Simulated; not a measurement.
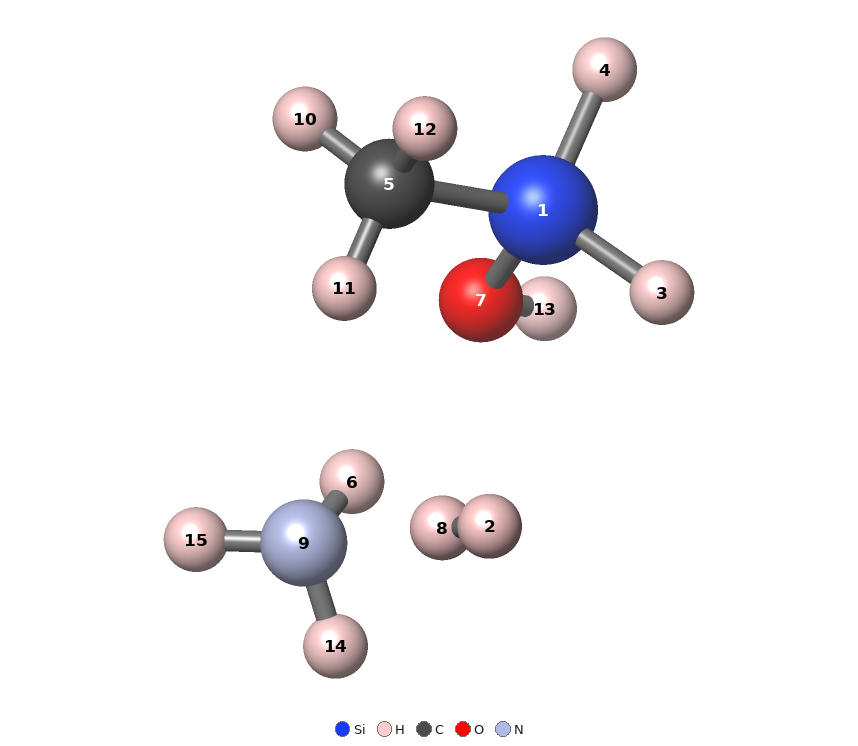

The atoms are numbered. The computed structure is the end point of a PBE0-D4/def2-TZVP optimisation.

Give these bond angles: H3–Si1–C5, H3–Si1–O7, H4–Si1–C5, H4–Si1–O7, C5–Si1–O7, Si1–C5–H10, Si1–C5–H11, Si1–C5–H12, Si1–O7–H13.

| angle | degrees |
| --- | --- |
| H3–Si1–C5 | 111.4 |
| H3–Si1–O7 | 110.1 |
| H4–Si1–C5 | 111.8 |
| H4–Si1–O7 | 109.1 |
| C5–Si1–O7 | 107.1 |
| Si1–C5–H10 | 110.9 |
| Si1–C5–H11 | 109.7 |
| Si1–C5–H12 | 110.4 |
| Si1–O7–H13 | 116.7 |

Time and hardware: the PBE0-D4/def2-TZVP run behind this (15 atoms in its input) took 84 s of wall time on 8 threads of Arm Neoverse V1. The host was shared, so the time is rough. The program was a development build.
